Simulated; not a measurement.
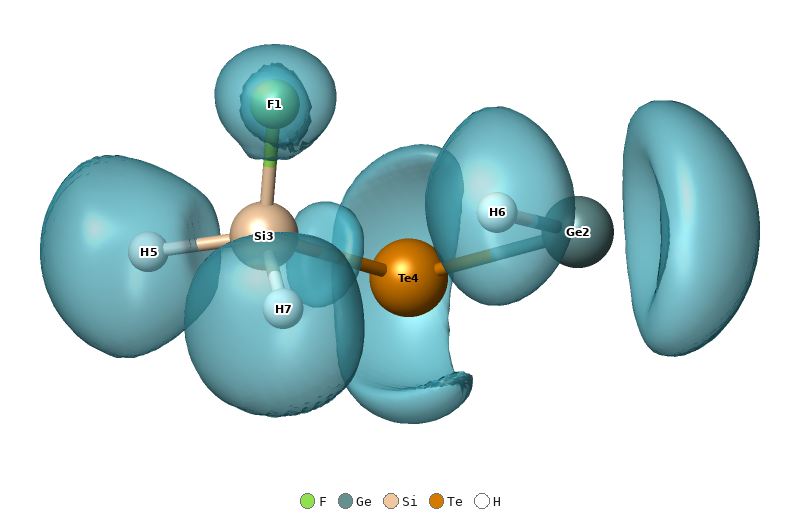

*FGeH3SiTe (SMILES F[SiH2][Te]#[GeH]). Isosurface of the electron localisation function at 0.8 (cyan), seen from one side. Core shells and regions of very low density are left out.*

Geometry: PBE0-D3(BJ)/def2-SVP; core potentials replace the inner electrons of Te.

All numbers below come from an electronic-structure code, isolated molecule in a Gaussian basis; Kohn-Sham density functional theory, functional PBE0.

The calculation's input:

```
crystal:
  periodic: [false, false, false]
  atoms:
    - {symbol: F, position_ang: [-3.055441, -1.434593, -0.618656]}
    - {symbol: Ge, position_ang: [0.093455, 0.660012, -1.703411]}
    - {symbol: Si, position_ang: [-1.854031, -1.629651, 0.458171]}
    - {symbol: Te, position_ang: [0.335970, -1.705711, -0.730572]}
    - {symbol: H, position_ang: [-2.084880, -2.925773, 1.155783]}
    - {symbol: H, position_ang: [-1.266775, 0.919042, -0.904554]}
    - {symbol: H, position_ang: [-1.890411, -0.480660, 1.400826]}
basis:
  gaussian:
    orbitals: def2-TZVPD
hamiltonian:
  xc: pbe0
output:
  forces: true
  orbitals: {seedname: orbitals}
```

Command:

```sh
dft run input.yaml --threads 2 --pin off --max-ram 4350MiB --events-out events.jsonl --progress --plain --runs-dir runs
```

### Identify the bonds, lone pairs and shells in this picture.

The ELF exceeds this value in one region between bonded Si–Te atoms (shared pairs), three regions around hydrogen nuclei, one lobe on Ge, pointing away from the bonds (lone pairs), one region wrapped around F (its valence shell) and one region wrapped around Te (its valence shell).

Values along some short contacts:
Si–F (1.63 Å): the ELF peaks at about 0.85 in the valence shell of F, 0.6 Å from its nucleus, and is about 0.55 at the midpoint. Si–Te (2.49 Å): the ELF peaks at about 0.90 between the atoms: localised, covalent bonding.

The run behind this (7 atoms in its input) took 13 s of wall time on 2 threads of Arm Neoverse V1. The host was shared with other jobs. The program was a development build.
